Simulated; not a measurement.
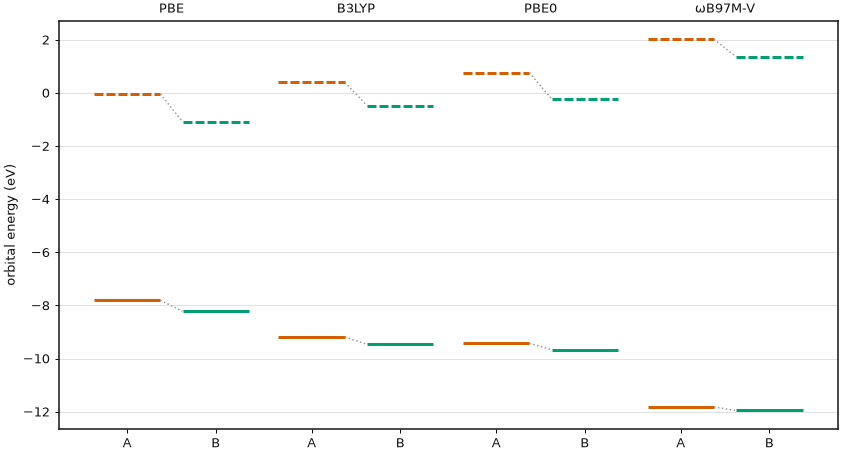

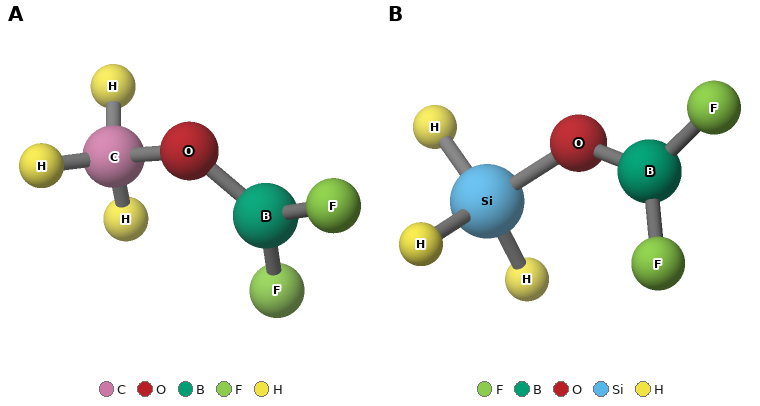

One change: A, CH₃BF₂O (SMILES COB(F)F), becomes B, BSiH₃OF₂ (SMILES FB(F)O[SiH3]). CH₃ on O is replaced by SiH₃. HOMO (solid) and LUMO (dashed) computed in def2-TZVPP at PBE0-D4/def2-TZVP geometries, both minima by their frequencies, gas phase. Empty levels above zero depend strongly on the basis.

**What does the change do to HOMO and LUMO?**

PBE: the HOMO falls by 0.42 eV, the LUMO falls by 1.04 eV, and the separation goes from 7.76 to 7.14 eV. B3LYP: the HOMO falls by 0.28 eV, the LUMO falls by 0.88 eV, and the separation goes from 9.58 to 8.98 eV. PBE0: the HOMO falls by 0.24 eV, the LUMO falls by 0.99 eV, and the separation goes from 10.19 to 9.44 eV. ωB97M-V: the HOMO falls by 0.13 eV, the LUMO falls by 0.66 eV, and the separation goes from 13.84 to 13.31 eV.

**Do the functionals agree on the effect?**

They agree on the direction for both levels; the HOMO shift lies between −0.42 and −0.13 eV and the LUMO shift between −1.04 and −0.66 eV, while the separations themselves differ by up to 6.2 eV between functionals.

Note: one conformer of each flexible molecule.
